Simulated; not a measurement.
# Electron bands of Y2C(OH)2 MXene monolayer

Y2C(OH)2 MXene monolayer, with a = 3.565 Å in the plane. These bands were taken from a PBE calculation by the program (a plane-wave cutoff of 420 eV and 18 × 18 × 1 k-points). Zero is the top of the valence band.

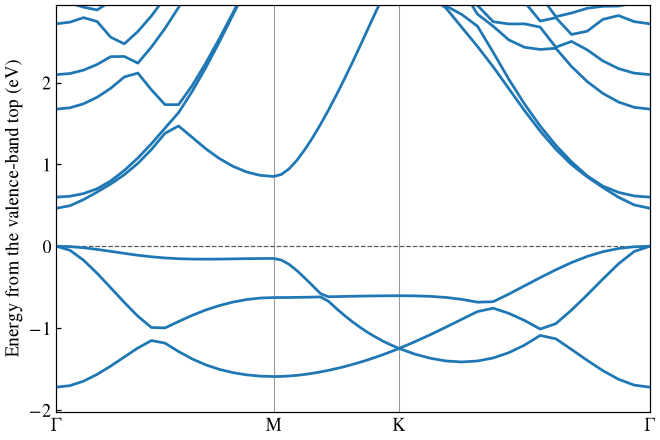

**Where on the path is the highest filled state?** At Γ.

**Where is the bottom of the conduction band?** At Γ.

**Is the gap on this path direct, and how large is it?** Direct, 0.46 eV.

Gaps from PBE tend to fall short of measured ones, often by a third or more.

Cost of the run (SCF, bands and DOS, PBE-D3(BJ), Y2H2CO2, 7 atoms, k-mesh 18×18×1, cutoff 420 eV): 35 s of wall time on 2 threads of Arm Neoverse V2, shared host.
